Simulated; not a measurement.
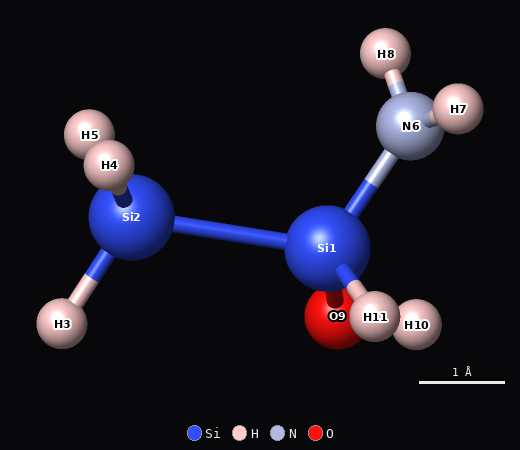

*The input geometry (ball-and-stick view, seen at a tilt; atoms are numbered from 1 in the order of the input).*

**Molecular dynamics, with input and output: Si₂NH₇O (part 1 of 3)**

The run: molecular dynamics of Si₂NH₇O. Method and program: RKS PBE-D4/6-31G*.

It belongs to a series of runs on one base structure; here: dynamics from the start. Figures and captions count atoms from 1; the log counts them from 0 in places.

The program's output
```
Engine: dft, aarch64-unknown-linux-gnu
Functional definition: PBE
  parameter kappa = 0.804
  parameter beta = 0.06672455060314922
  exchange = pbe_x(kappa = kappa, mu = beta*pi^2/3)
  correlation = pbe_c(beta = beta)
1043 factors; their error is unknown
mean field evaluation 1: about -19383.1039 eV, gradient 7.7e1 eV
mean field evaluation 2: about -19340.0718 eV, gradient 1.5e2 eV
mean field evaluation 4: about -19394.1773 eV, gradient 7.3e0 eV
mean field evaluation 8: about -19394.3186 eV, gradient 1.1e-1 eV
mean field evaluation 16: about -19394.2361 eV, gradient 1.1e-4 eV
mean field -19394.23613605 eV, -712.7250321145 hartree, gradient 1.5e-5 eV, S^2 0.000000; 0 other end points of the search recorded, 0 dependent functions left out
the calculation of the forces begins
reference -19394.23617558 eV, -712.7250335671 hartree; 25, 25 occupied and 57, 57 virtual orbitals, 1043 factors
md step     0: t =     0.00 fs  T =  1500.0 K  F+E_penalty+E_count = -19394.45847997 eV  E_kin = 1.745010 eV  conserved = -19392.71346998 eV  (27 SCF iters)
these checks for a lower state are left out or cut short: starts, cluster_reference, orbital_swaps, neighbouring_geometries, increment
1043 factors; their error is unknown
mean field -19394.22985852 eV, -712.7248014196 hartree, gradient 5.5e-6 eV, S^2 0.000000; 0 other end points of the search recorded, 0 dependent functions left out
the calculation of the forces begins
reference -19394.22989807 eV, -712.7248028727 hartree; 25, 25 occupied and 57, 57 virtual orbitals, 1043 factors
md step     1: t =     0.25 fs  T =  1494.6 K  F+E_penalty+E_count = -19394.45205050 eV  E_kin = 1.738678 eV  conserved = -19392.71337206 eV  (31 SCF iters)
[... from here on the SCF iterations and repeated set-up lines of each step are left out, up to the last step ...]
md step     2: t =     0.50 fs  T =  1478.8 K  F+E_penalty+E_count = -19394.43384998 eV  E_kin = 1.720345 eV  conserved = -19392.71350524 eV  (31 SCF iters)
md step     3: t =     0.75 fs  T =  1454.4 K  F+E_penalty+E_count = -19394.40551294 eV  E_kin = 1.692010 eV  conserved = -19392.71350343 eV  (30 SCF iters)
md step     4: t =     1.00 fs  T =  1423.0 K  F+E_penalty+E_count = -19394.36890579 eV  E_kin = 1.655401 eV  conserved = -19392.71350513 eV  (31 SCF iters)
md step     5: t =     1.25 fs  T =  1386.1 K  F+E_penalty+E_count = -19394.32598745 eV  E_kin = 1.612483 eV  conserved = -19392.71350421 eV  (31 SCF iters)
md step     6: t =     1.50 fs  T =  1345.4 K  F+E_penalty+E_count = -19394.27870641 eV  E_kin = 1.565203 eV  conserved = -19392.71350372 eV  (30 SCF iters)
md step     7: t =     1.75 fs  T =  1302.6 K  F+E_penalty+E_count = -19394.22892569 eV  E_kin = 1.515421 eV  conserved = -19392.71350499 eV  (30 SCF iters)
md step     8: t =     2.00 fs  T =  1259.2 K  F+E_penalty+E_count = -19394.17836941 eV  E_kin = 1.464865 eV  conserved = -19392.71350489 eV  (30 SCF iters)
md step     9: t =     2.25 fs  T =  1216.4 K  F+E_penalty+E_count = -19394.12858272 eV  E_kin = 1.415078 eV  conserved = -19392.71350495 eV  (30 SCF iters)
md step    10: t =     2.50 fs  T =  1175.4 K  F+E_penalty+E_count = -19394.08090871 eV  E_kin = 1.367403 eV  conserved = -19392.71350610 eV  (30 SCF iters)
md step    11: t =     2.75 fs  T =  1137.2 K  F+E_penalty+E_count = -19394.03646957 eV  E_kin = 1.322964 eV  conserved = -19392.71350571 eV  (30 SCF iters)
md step    12: t =     3.00 fs  T =  1102.6 K  F+E_penalty+E_count = -19393.99615950 eV  E_kin = 1.282654 eV  conserved = -19392.71350550 eV  (30 SCF iters)
md step    13: t =     3.25 fs  T =  1072.0 K  F+E_penalty+E_count = -19393.96064416 eV  E_kin = 1.247138 eV  conserved = -19392.71350601 eV  (29 SCF iters)
md step    14: t =     3.50 fs  T =  1046.0 K  F+E_penalty+E_count = -19393.93036620 eV  E_kin = 1.216861 eV  conserved = -19392.71350563 eV  (30 SCF iters)
md step    15: t =     3.75 fs  T =  1024.7 K  F+E_penalty+E_count = -19393.90556103 eV  E_kin = 1.192055 eV  conserved = -19392.71350563 eV  (30 SCF iters)
md step    16: t =     4.00 fs  T =  1008.1 K  F+E_penalty+E_count = -19393.88627256 eV  E_kin = 1.172768 eV  conserved = -19392.71350464 eV  (30 SCF iters)
md step    17: t =     4.25 fs  T =   996.2 K  F+E_penalty+E_count = -19393.87237820 eV  E_kin = 1.158873 eV  conserved = -19392.71350474 eV  (28 SCF iters)
md step    18: t =     4.50 fs  T =   988.6 K  F+E_penalty+E_count = -19393.86360542 eV  E_kin = 1.150100 eV  conserved = -19392.71350504 eV  (30 SCF iters)
md step    19: t =     4.75 fs  T =   985.1 K  F+E_penalty+E_count = -19393.85955443 eV  E_kin = 1.146050 eV  conserved = -19392.71350424 eV  (30 SCF iters)
md step    20: t =     5.00 fs  T =   985.3 K  F+E_penalty+E_count = -19393.85971193 eV  E_kin = 1.146207 eV  conserved = -19392.71350453 eV  (30 SCF iters)
md step    21: t =     5.25 fs  T =   988.5 K  F+E_penalty+E_count = -19393.86346071 eV  E_kin = 1.149956 eV  conserved = -19392.71350513 eV  (30 SCF iters)
md step    22: t =     5.50 fs  T =   994.2 K  F+E_penalty+E_count = -19393.87008299 eV  E_kin = 1.156579 eV  conserved = -19392.71350378 eV  (30 SCF iters)
md step    23: t =     5.75 fs  T =  1001.6 K  F+E_penalty+E_count = -19393.87875741 eV  E_kin = 1.165253 eV  conserved = -19392.71350445 eV  (30 SCF iters)
md step    24: t =     6.00 fs  T =  1010.1 K  F+E_penalty+E_count = -19393.88855374 eV  E_kin = 1.175048 eV  conserved = -19392.71350559 eV  (30 SCF iters)
md step    25: t =     6.25 fs  T =  1018.6 K  F+E_penalty+E_count = -19393.89842641 eV  E_kin = 1.184923 eV  conserved = -19392.71350337 eV  (29 SCF iters)
md step    26: t =     6.50 fs  T =  1026.1 K  F+E_penalty+E_count = -19393.90721137 eV  E_kin = 1.193707 eV  conserved = -19392.71350430 eV  (30 SCF iters)
md step    27: t =     6.75 fs  T =  1031.6 K  F+E_penalty+E_count = -19393.91363132 eV  E_kin = 1.200125 eV  conserved = -19392.71350623 eV  (30 SCF iters)
md step    28: t =     7.00 fs  T =  1033.9 K  F+E_penalty+E_count = -19393.91631781 eV  E_kin = 1.202814 eV  conserved = -19392.71350369 eV  (30 SCF iters)
md step    29: t =     7.25 fs  T =  1031.8 K  F+E_penalty+E_count = -19393.91385564 eV  E_kin = 1.200351 eV  conserved = -19392.71350484 eV  (30 SCF iters)
md step    30: t =     7.50 fs  T =  1024.1 K  F+E_penalty+E_count = -19393.90485744 eV  E_kin = 1.191350 eV  conserved = -19392.71350716 eV  (30 SCF iters)
md step    31: t =     7.75 fs  T =  1009.7 K  F+E_penalty+E_count = -19393.88807568 eV  E_kin = 1.174572 eV  conserved = -19392.71350415 eV  (30 SCF iters)
md step    32: t =     8.00 fs  T =   987.7 K  F+E_penalty+E_count = -19393.86255259 eV  E_kin = 1.149047 eV  conserved = -19392.71350545 eV  (30 SCF iters)
md step    33: t =     8.25 fs  T =   957.8 K  F+E_penalty+E_count = -19393.82780450 eV  E_kin = 1.114297 eV  conserved = -19392.71350780 eV  (30 SCF iters)
md step    34: t =     8.50 fs  T =   920.2 K  F+E_penalty+E_count = -19393.78402686 eV  E_kin = 1.070522 eV  conserved = -19392.71350491 eV  (30 SCF iters)
md step    35: t =     8.75 fs  T =   875.7 K  F+E_penalty+E_count = -19393.73227991 eV  E_kin = 1.018774 eV  conserved = -19392.71350623 eV  (30 SCF iters)
md step    36: t =     9.00 fs  T =   826.2 K  F+E_penalty+E_count = -19393.67461813 eV  E_kin = 0.961109 eV  conserved = -19392.71350940 eV  (28 SCF iters)
md step    37: t =     9.25 fs  T =   774.1 K  F+E_penalty+E_count = -19393.61409572 eV  E_kin = 0.900588 eV  conserved = -19392.71350728 eV  (30 SCF iters)
md step    38: t =     9.50 fs  T =   723.0 K  F+E_penalty+E_count = -19393.55460160 eV  E_kin = 0.841093 eV  conserved = -19392.71350897 eV  (30 SCF iters)
md step    39: t =     9.75 fs  T =   676.5 K  F+E_penalty+E_count = -19393.50049026 eV  E_kin = 0.786978 eV  conserved = -19392.71351208 eV  (30 SCF iters)
md step    40: t =    10.00 fs  T =   638.3 K  F+E_penalty+E_count = -19393.45603227 eV  E_kin = 0.742521 eV  conserved = -19392.71351086 eV  (30 SCF iters)
md step    41: t =    10.25 fs  T =   611.4 K  F+E_penalty+E_count = -19393.42477069 eV  E_kin = 0.711259 eV  conserved = -19392.71351199 eV  (30 SCF iters)
md step    42: t =    10.50 fs  T =   597.8 K  F+E_penalty+E_count = -19393.40891350 eV  E_kin = 0.695400 eV  conserved = -19392.71351355 eV  (30 SCF iters)
md step    43: t =    10.75 fs  T =   597.8 K  F+E_penalty+E_count = -19393.40892228 eV  E_kin = 0.695410 eV  conserved = -19392.71351236 eV  (30 SCF iters)
md step    44: t =    11.00 fs  T =   610.2 K  F+E_penalty+E_count = -19393.42340920 eV  E_kin = 0.709898 eV  conserved = -19392.71351122 eV  (30 SCF iters)
md step    45: t =    11.25 fs  T =   632.5 K  F+E_penalty+E_count = -19393.44937070 eV  E_kin = 0.735860 eV  conserved = -19392.71351041 eV  (30 SCF iters)
md step    46: t =    11.50 fs  T =   661.2 K  F+E_penalty+E_count = -19393.48269696 eV  E_kin = 0.769188 eV  conserved = -19392.71350930 eV  (30 SCF iters)
md step    47: t =    11.75 fs  T =   692.2 K  F+E_penalty+E_count = -19393.51882433 eV  E_kin = 0.805317 eV  conserved = -19392.71350747 eV  (30 SCF iters)
md step    48: t =    12.00 fs  T =   721.9 K  F+E_penalty+E_count = -19393.55336939 eV  E_kin = 0.839863 eV  conserved = -19392.71350622 eV  (30 SCF iters)
md step    49: t =    12.25 fs  T =   747.1 K  F+E_penalty+E_count = -19393.58263317 eV  E_kin = 0.869126 eV  conserved = -19392.71350680 eV  (31 SCF iters)
md step    50: t =    12.50 fs  T =   765.4 K  F+E_penalty+E_count = -19393.60390838 eV  E_kin = 0.890403 eV  conserved = -19392.71350539 eV  (30 SCF iters)
md step    51: t =    12.75 fs  T =   775.4 K  F+E_penalty+E_count = -19393.61558548 eV  E_kin = 0.902081 eV  conserved = -19392.71350473 eV  (30 SCF iters)
md step    52: t =    13.00 fs  T =   776.7 K  F+E_penalty+E_count = -19393.61710107 eV  E_kin = 0.903594 eV  conserved = -19392.71350659 eV  (30 SCF iters)
md step    53: t =    13.25 fs  T =   769.6 K  F+E_penalty+E_count = -19393.60878407 eV  E_kin = 0.895279 eV  conserved = -19392.71350556 eV  (30 SCF iters)
md step    54: t =    13.50 fs  T =   754.8 K  F+E_penalty+E_count = -19393.59164932 eV  E_kin = 0.878145 eV  conserved = -19392.71350459 eV  (30 SCF iters)
md step    55: t =    13.75 fs  T =   733.8 K  F+E_penalty+E_count = -19393.56718802 eV  E_kin = 0.853681 eV  conserved = -19392.71350672 eV  (29 SCF iters)
md step    56: t =    14.00 fs  T =   708.0 K  F+E_penalty+E_count = -19393.53717295 eV  E_kin = 0.823668 eV  conserved = -19392.71350539 eV  (31 SCF iters)
md step    57: t =    14.25 fs  T =   679.1 K  F+E_penalty+E_count = -19393.50349776 eV  E_kin = 0.789993 eV  conserved = -19392.71350450 eV  (30 SCF iters)
md step    58: t =    14.50 fs  T =   648.6 K  F+E_penalty+E_count = -19393.46804636 eV  E_kin = 0.754540 eV  conserved = -19392.71350644 eV  (30 SCF iters)
md step    59: t =    14.75 fs  T =   618.1 K  F+E_penalty+E_count = -19393.43259661 eV  E_kin = 0.719091 eV  conserved = -19392.71350533 eV  (30 SCF iters)
md step    60: t =    15.00 fs  T =   589.0 K  F+E_penalty+E_count = -19393.39875045 eV  E_kin = 0.685246 eV  conserved = -19392.71350448 eV  (30 SCF iters)
md step    61: t =    15.25 fs  T =   562.5 K  F+E_penalty+E_count = -19393.36788701 eV  E_kin = 0.654380 eV  conserved = -19392.71350662 eV  (30 SCF iters)
md step    62: t =    15.50 fs  T =   539.5 K  F+E_penalty+E_count = -19393.34113517 eV  E_kin = 0.627630 eV  conserved = -19392.71350556 eV  (30 SCF iters)
md step    63: t =    15.75 fs  T =   520.8 K  F+E_penalty+E_count = -19393.31936715 eV  E_kin = 0.605863 eV  conserved = -19392.71350452 eV  (30 SCF iters)
md step    64: t =    16.00 fs  T =   506.9 K  F+E_penalty+E_count = -19393.30320006 eV  E_kin = 0.589694 eV  conserved = -19392.71350585 eV  (31 SCF iters)
md step    65: t =    16.25 fs  T =   498.1 K  F+E_penalty+E_count = -19393.29301266 eV  E_kin = 0.579507 eV  conserved = -19392.71350536 eV  (30 SCF iters)
md step    66: t =    16.50 fs  T =   494.7 K  F+E_penalty+E_count = -19393.28897026 eV  E_kin = 0.575466 eV  conserved = -19392.71350451 eV  (30 SCF iters)
md step    67: t =    16.75 fs  T =   496.5 K  F+E_penalty+E_count = -19393.29105455 eV  E_kin = 0.577549 eV  conserved = -19392.71350545 eV  (30 SCF iters)
md step    68: t =    17.00 fs  T =   503.4 K  F+E_penalty+E_count = -19393.29909415 eV  E_kin = 0.585589 eV  conserved = -19392.71350520 eV  (31 SCF iters)
md step    69: t =    17.25 fs  T =   515.1 K  F+E_penalty+E_count = -19393.31279573 eV  E_kin = 0.599291 eV  conserved = -19392.71350446 eV  (30 SCF iters)
md step    70: t =    17.50 fs  T =   531.5 K  F+E_penalty+E_count = -19393.33176927 eV  E_kin = 0.618265 eV  conserved = -19392.71350463 eV  (31 SCF iters)
md step    71: t =    17.75 fs  T =   551.9 K  F+E_penalty+E_count = -19393.35554537 eV  E_kin = 0.642041 eV  conserved = -19392.71350421 eV  (30 SCF iters)
md step    72: t =    18.00 fs  T =   576.0 K  F+E_penalty+E_count = -19393.38358860 eV  E_kin = 0.670085 eV  conserved = -19392.71350381 eV  (31 SCF iters)
md step    73: t =    18.25 fs  T =   603.3 K  F+E_penalty+E_count = -19393.41529738 eV  E_kin = 0.701794 eV  conserved = -19392.71350332 eV  (31 SCF iters)
md step    74: t =    18.50 fs  T =   633.1 K  F+E_penalty+E_count = -19393.44999848 eV  E_kin = 0.736495 eV  conserved = -19392.71350367 eV  (31 SCF iters)
md step    75: t =    18.75 fs  T =   664.8 K  F+E_penalty+E_count = -19393.48693606 eV  E_kin = 0.773432 eV  conserved = -19392.71350403 eV  (30 SCF iters)
md step    76: t =    19.00 fs  T =   697.8 K  F+E_penalty+E_count = -19393.52525489 eV  E_kin = 0.811752 eV  conserved = -19392.71350286 eV  (31 SCF iters)
md step    77: t =    19.25 fs  T =   731.1 K  F+E_penalty+E_count = -19393.56398182 eV  E_kin = 0.850478 eV  conserved = -19392.71350370 eV  (31 SCF iters)
md step    78: t =    19.50 fs  T =   763.8 K  F+E_penalty+E_count = -19393.60201195 eV  E_kin = 0.888507 eV  conserved = -19392.71350475 eV  (31 SCF iters)
md step    79: t =    19.75 fs  T =   794.8 K  F+E_penalty+E_count = -19393.63810133 eV  E_kin = 0.924599 eV  conserved = -19392.71350249 eV  (32 SCF iters)
md step    80: t =    20.00 fs  T =   822.9 K  F+E_penalty+E_count = -19393.67087326 eV  E_kin = 0.957370 eV  conserved = -19392.71350365 eV  (31 SCF iters)
md step    81: t =    20.25 fs  T =   847.0 K  F+E_penalty+E_count = -19393.69884496 eV  E_kin = 0.985339 eV  conserved = -19392.71350560 eV  (31 SCF iters)
md step    82: t =    20.50 fs  T =   865.6 K  F+E_penalty+E_count = -19393.72048436 eV  E_kin = 1.006981 eV  conserved = -19392.71350290 eV  (31 SCF iters)
md step    83: t =    20.75 fs  T =   877.5 K  F+E_penalty+E_count = -19393.73430234 eV  E_kin = 1.020798 eV  conserved = -19392.71350445 eV  (32 SCF iters)
md step    84: t =    21.00 fs  T =   881.5 K  F+E_penalty+E_count = -19393.73898644 eV  E_kin = 1.025480 eV  conserved = -19392.71350690 eV  (31 SCF iters)
md step    85: t =    21.25 fs  T =   876.9 K  F+E_penalty+E_count = -19393.73357869 eV  E_kin = 1.020075 eV  conserved = -19392.71350387 eV  (31 SCF iters)
md step    86: t =    21.50 fs  T =   863.2 K  F+E_penalty+E_count = -19393.71768533 eV  E_kin = 1.004180 eV  conserved = -19392.71350552 eV  (32 SCF iters)
md step    87: t =    21.75 fs  T =   840.8 K  F+E_penalty+E_count = -19393.69169801 eV  E_kin = 0.978189 eV  conserved = -19392.71350855 eV  (31 SCF iters)
md step    88: t =    22.00 fs  T =   811.0 K  F+E_penalty+E_count = -19393.65698361 eV  E_kin = 0.943478 eV  conserved = -19392.71350588 eV  (31 SCF iters)
md step    89: t =    22.25 fs  T =   775.8 K  F+E_penalty+E_count = -19393.61598618 eV  E_kin = 0.902478 eV  conserved = -19392.71350796 eV  (31 SCF iters)
md step    90: t =    22.50 fs  T =   738.1 K  F+E_penalty+E_count = -19393.57217504 eV  E_kin = 0.858663 eV  conserved = -19392.71351189 eV  (31 SCF iters)
md step    91: t =    22.75 fs  T =   701.7 K  F+E_penalty+E_count = -19393.52978671 eV  E_kin = 0.816276 eV  conserved = -19392.71351035 eV  (31 SCF iters)
md step    92: t =    23.00 fs  T =   670.3 K  F+E_penalty+E_count = -19393.49335345 eV  E_kin = 0.779841 eV  conserved = -19392.71351244 eV  (30 SCF iters)
md step    93: t =    23.25 fs  T =   647.7 K  F+E_penalty+E_count = -19393.46705827 eV  E_kin = 0.753543 eV  conserved = -19392.71351570 eV  (31 SCF iters)
md step    94: t =    23.50 fs  T =   636.6 K  F+E_penalty+E_count = -19393.45404274 eV  E_kin = 0.740528 eV  conserved = -19392.71351466 eV  (32 SCF iters)
md step    95: t =    23.75 fs  T =   638.1 K  F+E_penalty+E_count = -19393.45583160 eV  E_kin = 0.742316 eV  conserved = -19392.71351510 eV  (29 SCF iters)
md step    96: t =    24.00 fs  T =   652.0 K  F+E_penalty+E_count = -19393.47202450 eV  E_kin = 0.758509 eV  conserved = -19392.71351599 eV  (31 SCF iters)
md step    97: t =    24.25 fs  T =   676.4 K  F+E_penalty+E_count = -19393.50035183 eV  E_kin = 0.786837 eV  conserved = -19392.71351441 eV  (31 SCF iters)
md step    98: t =    24.50 fs  T =   707.9 K  F+E_penalty+E_count = -19393.53707910 eV  E_kin = 0.823567 eV  conserved = -19392.71351234 eV  (32 SCF iters)
```

Time and hardware: the PBE-D4/6-31G* dynamics run behind this (11 atoms in its input) took 8.3 min of wall time on one thread of Arm Neoverse V1, with a peak memory of 0.13 GiB. Command: `dft run input.yaml --threads 1 --pin off --max-ram 2048MiB --backend cpu --events-out ev --progress --plain --runs-dir out`. The host was shared, so the time is rough. The program was a development build.
